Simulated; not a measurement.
# What a change does: single-point calculation on CH6S2Sn

System: CH6S2Sn.
Method of run A: RKS wB97M-V/def2-SVP.

The geometry comes from this level: PBE0-D4/def2-TZVP. Text and figures count atoms from 1; the logs count them from 0 in places.

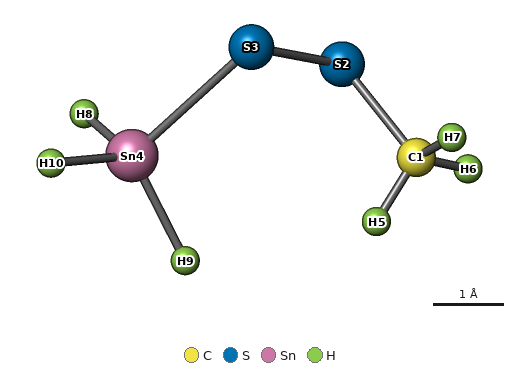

Figure 1. The input geometry (ball-and-stick view, seen on its broad side; atoms are numbered from 1 in the order of the input). Sticks mark near contacts.

The input, run A:
```yaml
crystal:
  periodic: [false, false, false]
  atoms:
    - {symbol: C, position_ang: [0.298226, 1.971599, 0.272917]}
    - {symbol: S, position_ang: [-0.245603, 0.762627, 1.491109]}
    - {symbol: S, position_ang: [1.025378, -0.813694, 1.139209]}
    - {symbol: Sn, position_ang: [-0.325529, -1.982559, -0.489180]}
    - {symbol: H, position_ang: [0.149948, 1.599943, -0.741214]}
    - {symbol: H, position_ang: [-0.324288, 2.856485, 0.426111]}
    - {symbol: H, position_ang: [1.344040, 2.233031, 0.430231]}
    - {symbol: H, position_ang: [-1.744503, -2.515468, 0.286538]}
    - {symbol: H, position_ang: [-0.693676, -0.872932, -1.731410]}
    - {symbol: H, position_ang: [0.599108, -3.290332, -1.081310]}
basis:
  gaussian: {orbitals: def2-SVP}
hamiltonian: {xc: {name: wB97M-V}}
output: {orbitals: {seedname: orbitals}}
```

Hardware: 4 threads of Intel Xeon @ 2.50GHz, 15 GiB of memory available, shared host.

Output (run A):
```
Functional definition: wB97M-V
  parameter omega = 0.3/bohr
  parameter cx = 0.15
  parameter cx01 = 1.007
  parameter cx10 = 0.259
  parameter css00 = 0.443
  parameter css04 = -1.437
  parameter css10 = -4.535
  parameter css20 = -3.390
  parameter css43 = 4.278
  parameter cos00 = 1.000
  parameter cos10 = 1.358
  parameter cos20 = 2.924
  parameter cos21 = -8.812
  parameter cos60 = -1.390
  parameter cos61 = 9.142
  parameter b = 6.0
  parameter c = 0.01
  gx(w, u) = 1 - cx + cx01*u + cx10*w
  gss(w, u) = css00 + css04*u^4 + css10*w + css20*w^2 + css43*w^4*u^3
  gos(w, u) = cos00 + cos10*w + (cos20 + cos21*u)*w^2 + (cos60 + cos61*u)*w^6
  exchange = spin_sum(e_x_unif_sr(omega)*gx(b97_w, b97_u_x)) + cx*exact_x_sr(omega) + exact_x_lr(omega)
  correlation = spin_sum(e_c_pw_mod_same_spin*gss(b97_w, b97_u_same))
      + integral(e_c_pw_mod_opposite_spin*gos(b97_w_opposite, b97_u_opposite)) + vv10(b, c)
1115 factors; integrals over basis functions are off by at most 1.2e-3 eV
334 factors; integrals over basis functions are off by at most 5.8e-6 eV
mean field evaluation 1: about -28624.1873 eV, gradient 2.4e1 eV
mean field evaluation 2: about -28625.0336 eV, gradient 1.7e1 eV
mean field evaluation 4: about -28625.7344 eV, gradient 6.0e-1 eV
mean field evaluation 8: about -28625.8047 eV, gradient 5.5e-2 eV
mean field evaluation 16: about -28625.8047 eV, gradient 6.6e-5 eV
mean field -28625.80474190 eV, -1051.9789209974 hartree, gradient 6.6e-5 eV, S^2 0.000000; 0 other end points of the search recorded, 0 dependent functions left out
reference -28625.80479128 eV, -1051.9789228122 hartree; 33, 33 occupied and 73, 73 virtual orbitals, 1115 factors
Total energy: -28625.80479128 eV, -1051.9789228122 hartree
```

For run B the input was changed thus:
```diff
-  gaussian: {orbitals: def2-SVP}
+  gaussian: {orbitals: "def2-QZVPP.json"}
```

What does this change do to the results?

The total energy of run B is 231.2 kcal/mol lower, which measures the change of settings and not a stability. The HOMO goes from −8.54 to −8.65 eV. The LUMO goes from 1.33 to 0.67 eV. The basis functions go from 106 to 459. On the same kind of shared host run B took about 3.9 times as long.

Output (run B):
```
Functional definition: wB97M-V
  parameter omega = 0.3/bohr
  parameter cx = 0.15
  parameter cx01 = 1.007
  parameter cx10 = 0.259
  parameter css00 = 0.443
  parameter css04 = -1.437
  parameter css10 = -4.535
  parameter css20 = -3.390
  parameter css43 = 4.278
  parameter cos00 = 1.000
  parameter cos10 = 1.358
  parameter cos20 = 2.924
  parameter cos21 = -8.812
  parameter cos60 = -1.390
  parameter cos61 = 9.142
  parameter b = 6.0
  parameter c = 0.01
  gx(w, u) = 1 - cx + cx01*u + cx10*w
  gss(w, u) = css00 + css04*u^4 + css10*w + css20*w^2 + css43*w^4*u^3
  gos(w, u) = cos00 + cos10*w + (cos20 + cos21*u)*w^2 + (cos60 + cos61*u)*w^6
  exchange = spin_sum(e_x_unif_sr(omega)*gx(b97_w, b97_u_x)) + cx*exact_x_sr(omega) + exact_x_lr(omega)
  correlation = spin_sum(e_c_pw_mod_same_spin*gss(b97_w, b97_u_same))
      + integral(e_c_pw_mod_opposite_spin*gos(b97_w_opposite, b97_u_opposite)) + vv10(b, c)
1691 factors; their error is unknown
378 factors; integrals over basis functions are off by at most 1.0e-5 eV
mean field evaluation 1: about -28633.2846 eV, gradient 3.3e1 eV
mean field evaluation 2: about -28634.3715 eV, gradient 2.5e1 eV
mean field evaluation 4: about -28635.7791 eV, gradient 1.0e0 eV
mean field evaluation 8: about -28635.8317 eV, gradient 2.7e-1 eV
mean field evaluation 16: about -28635.8318 eV, gradient 9.2e-5 eV
mean field -28635.83177360 eV, -1052.3474076158 hartree, gradient 3.0e-5 eV, S^2 0.000000; 0 other end points of the search recorded, 0 dependent functions left out
reference -28635.83184313 eV, -1052.3474101710 hartree; 33, 33 occupied and 426, 426 virtual orbitals, 1691 factors
Total energy: -28635.83184313 eV, -1052.3474101710 hartree
```

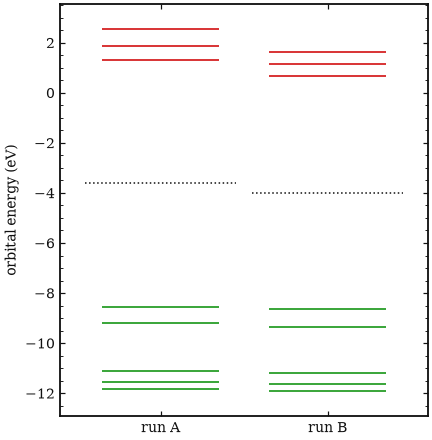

Figure 2. The five highest filled and three lowest empty orbital energies of the two runs; the dotted lines part filled from empty levels. The HOMO–LUMO gap is 9.87 eV in run A and 9.32 eV in run B.

The two runs side by side:

```csv
quantity,run A,run B
outcome,converged,converged
total energy (hartree),−1051.978923,−1052.347410
HOMO (eV),−8.54,−8.65
LUMO (eV),1.33,0.67
basis functions,106,459
wall time (shared host),5 s,20 s
```
